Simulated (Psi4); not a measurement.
Frequency calculation of BCl$_{3}$ (part 1 of 3)

BCl$_{3}$, SMILES ClB(Cl)Cl, computed with HF-3c/MINIX, RHF (Psi4 1.11).

The geometry was optimised with HF-3c/MINIX.

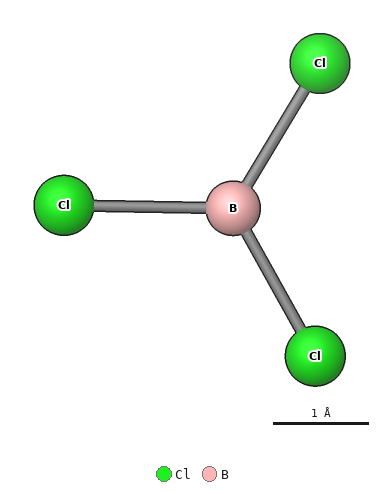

*The structure (ball-and-stick view, seen on its broad side).*

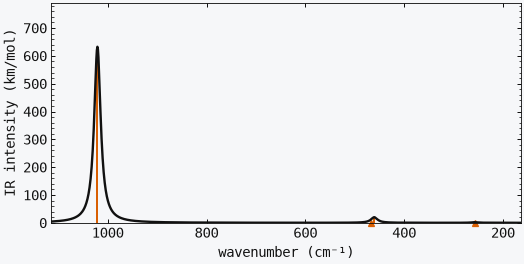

*Harmonic infrared spectrum, unscaled: sticks (degenerate modes added up, dark ones marked on the axis) with a Lorentzian envelope of 16 cm⁻¹ full width, scaled to the tallest stick.*

6 modes from 257 to 1021 cm⁻¹, none imaginary. The strongest line is at 1021 cm⁻¹ (633 km/mol). All modes, in cm⁻¹ (km/mol): 257 (1.1), 257 (1.1), 460 (20), 468 (0.0), 1021 (316), 1021 (316).

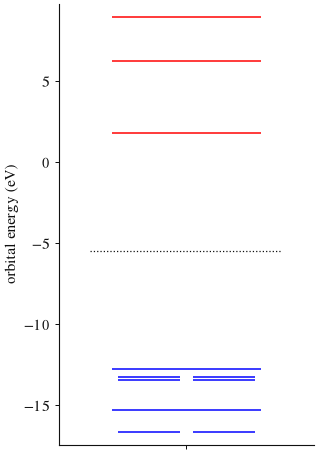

*Orbital energies near the frontier; the dotted line parts filled from empty levels, and levels within 0.02 eV of each other stand side by side.*

Highest filled −12.74 eV, lowest empty 1.81 eV, 14.55 eV apart.

The input and output of the run follow.

Input (bcl3.dat):
```
memory 1600 MB

molecule {
  0 1
  Cl
  B 1 1.78103
  Cl 2 1.78103 1 119.99942
  Cl 2 1.780951 3 119.99648 1 -179.9911
  units angstrom
  symmetry c1
}

set t 298.15
set rotational_symmetry_number 6
set scf_type pk

freq('hf-3c')
```

Launched with:
```bash
psi4 -i bcl3.dat -o bcl3.out -n 1
```

What the program printed:
```
Psi4 1.11 release

gradient() will perform analytic gradient computation.

   => Loading Basis Set <=

    Name: MINIX
    Role: ORBITAL
    Keyword: BASIS

   => HF3C: Empirical Dispersion <=

        s6 =       1.000000
        s8 =       0.877700
        a1 =       0.417100
        a2 =       2.914900

         ---------------------------------------------------------
                                   SCF
                              RHF Reference
                        1 Threads,   1525 MiB Core
         ---------------------------------------------------------

  ==> Geometry <==

    Molecular point group: c1
    Full point group: C1

    Geometry (in Angstrom), charge = 0, multiplicity = 1:

       Center              X                  Y                   Z               Mass
    ------------   -----------------  -----------------  -----------------  -----------------
         CL          -0.000072277627     0.000042585834    -1.781046663282    34.968852682000
         B           -0.000072277627     0.000042585834    -0.000016663282    11.009305360000
         CL          -0.000072277627    -1.542383653592     0.890482722923    34.968852682000
         CL           0.000167310547     1.542327660386     0.890569186489    34.968852682000

  Running in c1 symmetry.

  Rotational constants: A =      0.10132  B =      0.10131  C =      0.05066 [cm^-1]
  Rotational constants: A =   3037.64324  B =   3037.33780  C =   1518.74526 [MHz]
  Nuclear repulsion =  224.495076155104442

  Charge       = 0
  Multiplicity = 1
  Electrons    = 56
  Nalpha       = 28
  Nbeta        = 28

  ==> Algorithm <==

  SCF Algorithm Type is PK.
  DIIS enabled.
  MOM disabled.
  Fractional occupation disabled.
  Guess Type is SAD.
  Energy threshold   = 1.00e-08
  Density threshold  = 1.00e-08
  Integral threshold = 1.00e-12

  ==> Primary Basis <==

  Basis Set: MINIX
    Blend: MINIX
    Number of shells: 21
    Number of basis functions: 47
    Number of Cartesian functions: 50
    Spherical Harmonics?: true
    Max angular momentum: 2

  ==> Integral Setup <==

  Using in-core PK algorithm.
   Calculation information:
      Number of atoms:                   4
      Number of AO shells:              21
      Number of primitives:             57
      Number of atomic orbitals:        50
      Number of basis functions:        47

      Integral cutoff                 1.00e-12
      Number of threads:                 1

  Performing in-core PK
  Using 1273512 doubles for integral storage.
  We computed 19797 shell quartets total.
  Whereas there are 26796 unique shell quartets.

  ==> DiskJK: Disk-Based J/K Matrices <==

    J tasked:                  Yes
    K tasked:                  Yes
    wK tasked:                  No
    Memory [MiB]:             1144
    Schwarz Cutoff:          1E-12

  Minimum eigenvalue in the overlap matrix is 2.4835416916E-01.
  Reciprocal condition number of the overlap matrix is 1.2240525168E-01.
    Using symmetric orthogonalization.

  ==> Pre-Iterations <==

  SCF Guess: Superposition of Atomic Densities via on-the-fly atomic UHF (no occupation information).

   -------------------------
    Irrep   Nso     Nmo
   -------------------------
     A         47      47
   -------------------------
    Total      47      47
   -------------------------

  ==> Iterations <==

                        Total Energy        Delta E     RMS |[F,P]|

   @RHF iter SAD: -1395.93289055917967   -1.39593e+03   0.00000e+00
   @RHF iter   1: -1396.43954656489450   -5.06656e-01   8.37228e-03 ADIIS/DIIS
   @RHF iter   2: -1396.52773659903232   -8.81900e-02   4.29791e-03 ADIIS/DIIS
   @RHF iter   3: -1396.55332664071375   -2.55900e-02   4.39196e-04 ADIIS/DIIS
   @RHF iter   4: -1396.55398002541551   -6.53385e-04   1.12343e-04 ADIIS/DIIS
   @RHF iter   5: -1396.55403768794690   -5.76625e-05   1.75013e-05 DIIS
   @RHF iter   6: -1396.55403919234072   -1.50439e-06   3.00198e-06 DIIS
   @RHF iter   7: -1396.55403922982259   -3.74819e-08   3.01802e-07 DIIS
   @RHF iter   8: -1396.55403923005588   -2.33285e-10   2.70936e-08 DIIS
   @RHF iter   9: -1396.55403923005429    1.59162e-12   2.81934e-09 DIIS
  Energy and wave function converged.

  ==> Post-Iterations <==

    Orbital Energies [Eh]
    ---------------------

    Doubly Occupied:

       1A   -104.127583     2A   -104.127564     3A   -104.127375
       4A    -10.551554     5A    -10.551534     6A    -10.551515
       7A     -7.985779     8A     -7.985762     9A     -7.985484
      10A     -7.982218    11A     -7.982037    12A     -7.981886
      13A     -7.981869    14A     -7.981201    15A     -7.981184
      16A     -7.810098    17A     -1.184325    18A     -1.124069
      19A     -1.124051    20A     -0.714401    21A     -0.611449
      22A     -0.611442    23A     -0.562195    24A     -0.492727
      25A     -0.492722    26A     -0.486596    27A     -0.486586
      28A     -0.468368

    Virtual:

      29A      0.066382    30A      0.229406    31A      0.329864
      32A      0.329898    33A      0.949695    34A      0.949699
      35A      0.962630    36A      0.962647    37A      0.980264
      38A      0.996675    39A      0.998764    40A      0.998777
      41A      1.000322    42A      1.000610    43A      1.000622
      44A      1.084578    45A      1.109706    46A      1.185846
      47A      1.185857

    Final Occupation by Irrep:
              A
    DOCC [    28 ]
    NA   [    28 ]
    NB   [    28 ]

  @RHF Final Energy: -1396.55403923005429

   => Energetics <=

    Nuclear Repulsion Energy =            224.4950761551044423
    One-Electron Energy =               -2377.9496697659933488
    Two-Electron Energy =                 756.9212620631989239
    Total Energy =                      -1396.5540392300545136

Computation Completed

Properties will be evaluated at   0.000000,   0.000000,   0.000000 [a0]

Properties computed using the SCF density matrix

 Multipole Moments:

 ------------------------------------------------------------------------------------
     Multipole            Electronic (a.u.)      Nuclear  (a.u.)        Total (a.u.)
 ------------------------------------------------------------------------------------

 L = 1.  Multiply by 2.5417464519 to convert [e a0] to [Debye]
 Dipole X            :         -0.0001164            0.0000481           -0.0000683
 Dipole Y            :          0.0001825           -0.0000283            0.0001542
 Dipole Z            :          0.0000218            0.0000111            0.0000329
 Magnitude           :                                                    0.0001718

 ------------------------------------------------------------------------------------

	total time  =          2 seconds =       0.03 minutes

         ------------------------------------------------------------
                                   SCF GRAD
         ------------------------------------------------------------

  ==> Geometry <==

    Molecular point group: c1
    Full point group: C1

    Geometry (in Angstrom), charge = 0, multiplicity = 1:

       Center              X                  Y                   Z               Mass
    ------------   -----------------  -----------------  -----------------  -----------------
         CL          -0.000072277627     0.000042585834    -1.781046663282    34.968852682000
         B           -0.000072277627     0.000042585834    -0.000016663282    11.009305360000
         CL          -0.000072277627    -1.542383653592     0.890482722923    34.968852682000
         CL           0.000167310547     1.542327660386     0.890569186489    34.968852682000

  Nuclear repulsion =  224.495076155104442

  ==> Basis Set <==

  Basis Set: MINIX
    Blend: MINIX
    Number of shells: 21
    Number of basis functions: 47
    Number of Cartesian functions: 50
    Spherical Harmonics?: true
    Max angular momentum: 2

  ==> DirectJKGrad: Integral-Direct SCF Gradients <==

    Gradient:                    1
    J tasked:                  Yes
    K tasked:                  Yes
    wK tasked:                  No
    Integrals threads:           1
    Schwarz Cutoff:          1E-12

  -Total Gradient:
     Atom            X                  Y                   Z
    ------   -----------------  -----------------  -----------------
       1        0.000004021686    -0.000002603644    -0.000015591160
       2       -0.000012063460     0.000032116679     0.000011540711
       3        0.000004022515    -0.000006177256     0.000009042388
       4        0.000004019259    -0.000023335800    -0.000004991924

	total time  =          0 seconds =       0.00 minutes

  Based on options and gradient (rms=1.38E-05), recommend projecting translations and projecting rotations.
hessian() will perform analytic frequency computation.

   => Loading Basis Set <=

    Name: MINIX
    Role: ORBITAL
    Keyword: BASIS

   => HF3C: Empirical Dispersion <=

        s6 =       1.000000
        s8 =       0.877700
        a1 =       0.417100
        a2 =       2.914900

         ---------------------------------------------------------
                                   SCF
                              RHF Reference
                        1 Threads,   1525 MiB Core
         ---------------------------------------------------------

  ==> Geometry <==

    Molecular point group: c1
    Full point group: C1

    Geometry (in Angstrom), charge = 0, multiplicity = 1:

       Center              X                  Y                   Z               Mass
    ------------   -----------------  -----------------  -----------------  -----------------
         CL          -0.000072277627     0.000042585834    -1.781046663282    34.968852682000
         B           -0.000072277627     0.000042585834    -0.000016663282    11.009305360000
         CL          -0.000072277627    -1.542383653592     0.890482722923    34.968852682000
         CL           0.000167310547     1.542327660386     0.890569186489    34.968852682000

  Running in c1 symmetry.

  Rotational constants: A =      0.10132  B =      0.10131  C =      0.05066 [cm^-1]
  Rotational constants: A =   3037.64324  B =   3037.33780  C =   1518.74526 [MHz]
  Nuclear repulsion =  224.495076155104414

  Charge       = 0
  Multiplicity = 1
  Electrons    = 56
  Nalpha       = 28
  Nbeta        = 28

  ==> Algorithm <==

  SCF Algorithm Type is PK.
  DIIS enabled.
  MOM disabled.
  Fractional occupation disabled.
  Guess Type is SAD.
  Energy threshold   = 1.00e-08
  Density threshold  = 1.00e-08
  Integral threshold = 1.00e-12

  ==> Primary Basis <==

  Basis Set: MINIX
    Blend: MINIX
    Number of shells: 21
    Number of basis functions: 47
    Number of Cartesian functions: 50
    Spherical Harmonics?: true
    Max angular momentum: 2

  ==> Integral Setup <==

  Using in-core PK algorithm.
   Calculation information:
      Number of atoms:                   4
      Number of AO shells:              21
      Number of primitives:             57
      Number of atomic orbitals:        50
      Number of basis functions:        47

      Integral cutoff                 1.00e-12
      Number of threads:                 1

  Performing in-core PK
  Using 1273512 doubles for integral storage.
  We computed 19797 shell quartets total.
  Whereas there are 26796 unique shell quartets.

  ==> DiskJK: Disk-Based J/K Matrices <==

    J tasked:                  Yes
    K tasked:                  Yes
    wK tasked:                  No
    Memory [MiB]:             1144
    Schwarz Cutoff:          1E-12

  Minimum eigenvalue in the overlap matrix is 2.4835416916E-01.
  Reciprocal condition number of the overlap matrix is 1.2240525168E-01.
    Using symmetric orthogonalization.

  ==> Pre-Iterations <==

  SCF Guess: Superposition of Atomic Densities via on-the-fly atomic UHF (no occupation information).

   -------------------------
    Irrep   Nso     Nmo
   -------------------------
     A         47      47
   -------------------------
    Total      47      47
   -------------------------

  ==> Iterations <==

                        Total Energy        Delta E     RMS |[F,P]|

   @RHF iter SAD: -1395.93289055917944   -1.39593e+03   0.00000e+00
   @RHF iter   1: -1396.43954656489518   -5.06656e-01   8.37228e-03 ADIIS/DIIS
   @RHF iter   2: -1396.52773659903255   -8.81900e-02   4.29791e-03 ADIIS/DIIS
   @RHF iter   3: -1396.55332664071602   -2.55900e-02   4.39196e-04 ADIIS/DIIS
   @RHF iter   4: -1396.55398002541688   -6.53385e-04   1.12343e-04 ADIIS/DIIS
   @RHF iter   5: -1396.55403768794667   -5.76625e-05   1.75013e-05 DIIS
   @RHF iter   6: -1396.55403919234163   -1.50439e-06   3.00198e-06 DIIS
   @RHF iter   7: -1396.55403922982327   -3.74816e-08   3.01802e-07 DIIS
   @RHF iter   8: -1396.55403923005565   -2.32376e-10   2.70936e-08 DIIS
   @RHF iter   9: -1396.55403923005701   -1.36424e-12   2.81934e-09 DIIS
  Energy and wave function converged.

  ==> Post-Iterations <==

    Orbital Energies [Eh]
    ---------------------

    Doubly Occupied:

       1A   -104.127583     2A   -104.127564     3A   -104.127375
       4A    -10.551554     5A    -10.551534     6A    -10.551515
       7A     -7.985779     8A     -7.985762     9A     -7.985484
      10A     -7.982218    11A     -7.982037    12A     -7.981886
      13A     -7.981869    14A     -7.981201    15A     -7.981184
      16A     -7.810098    17A     -1.184325    18A     -1.124069
      19A     -1.124051    20A     -0.714401    21A     -0.611449
      22A     -0.611442    23A     -0.562195    24A     -0.492727
      25A     -0.492722    26A     -0.486596    27A     -0.486586
      28A     -0.468368

    Virtual:

      29A      0.066382    30A      0.229406    31A      0.329864
      32A      0.329898    33A      0.949695    34A      0.949699
      35A      0.962630    36A      0.962647    37A      0.980264
      38A      0.996675    39A      0.998764    40A      0.998777
      41A      1.000322    42A      1.000610    43A      1.000622
      44A      1.084578    45A      1.109706    46A      1.185846
      47A      1.185857

    Final Occupation by Irrep:
              A
    DOCC [    28 ]
    NA   [    28 ]
    NB   [    28 ]

  @RHF Final Energy: -1396.55403923005701

   => Energetics <=

    Nuclear Repulsion Energy =            224.4950761551044138
    One-Electron Energy =               -2377.9496697659978963
    Two-Electron Energy =                 756.9212620632008566
    Total Energy =                      -1396.5540392300570147

Computation Completed

Properties will be evaluated at   0.000000,   0.000000,   0.000000 [a0]

Properties computed using the SCF density matrix

 Multipole Moments:

 ------------------------------------------------------------------------------------
     Multipole            Electronic (a.u.)      Nuclear  (a.u.)        Total (a.u.)
 ------------------------------------------------------------------------------------

 L = 1.  Multiply by 2.5417464519 to convert [e a0] to [Debye]
 Dipole X            :         -0.0001164            0.0000481           -0.0000683
 Dipole Y            :          0.0001825           -0.0000283            0.0001542
 Dipole Z            :          0.0000218            0.0000111            0.0000329
 Magnitude           :                                                    0.0001718

 ------------------------------------------------------------------------------------

	total time  =          0 seconds =       0.00 minutes

   Analytical Dispersion Hessians are not supported by any engine.
       Computing the Hessian through finite difference of gradients.

         ----------------------------------------------------------
                                   FINDIF
         ----------------------------------------------------------

         ------------------------------------------------------------
                                   SCF HESS
         ------------------------------------------------------------

  ==> Geometry <==

    Molecular point group: c1
    Full point group: C1

    Geometry (in Angstrom), charge = 0, multiplicity = 1:

       Center              X                  Y                   Z               Mass
    ------------   -----------------  -----------------  -----------------  -----------------
         CL          -0.000072277627     0.000042585834    -1.781046663282    34.968852682000
         B           -0.000072277627     0.000042585834    -0.000016663282    11.009305360000
         CL          -0.000072277627    -1.542383653592     0.890482722923    34.968852682000
         CL           0.000167310547     1.542327660386     0.890569186489    34.968852682000

  Nuclear repulsion =  224.495076155104414

  ==> Basis Set <==

  Basis Set: MINIX
    Blend: MINIX
    Number of shells: 21
    Number of basis functions: 47
    Number of Cartesian functions: 50
    Spherical Harmonics?: true
    Max angular momentum: 2

  ==> DirectJKGrad: Integral-Direct SCF Gradients <==
```

Timing: the Psi4 run behind this (4 atoms in its input) took 6.9 s on one thread of Intel Xeon 6975P-C (Granite Rapids). The host was shared with other jobs.
